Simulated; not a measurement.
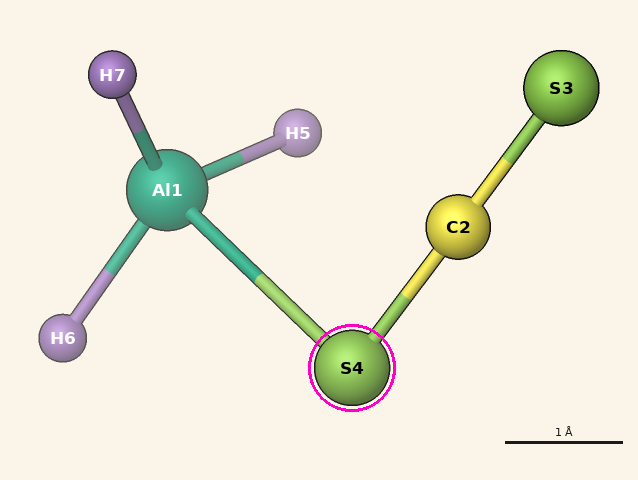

Orthographic view. Depth is shown by fading: the farther an atom, the more it takes the colour of the background. The computed structure is the end point of a PBE0-D4/def2-TZVP optimisation. No frequency run is at hand to confirm it as a minimum.

> Name the neighbours of the circled atom.

The circled atom is S4; it is bonded to Al1, C2.

> Of Al1 and H7, which is nearer the viewer?

H7; the bond to Al1 points away from the viewer, so it looks shorter than its 1.59 Å.

> Which atom is farthest from the viewer?

H5, 1.8 Å behind the mean position.

> Which two atoms are farthest apart in space?

S3 and H6, 5.47 Å.

The PBE0-D4/def2-TZVP run behind this (7 atoms in its input) took 37 s of wall time on 2 threads of AMD EPYC 9R45. The host was shared, and the program was a development build.
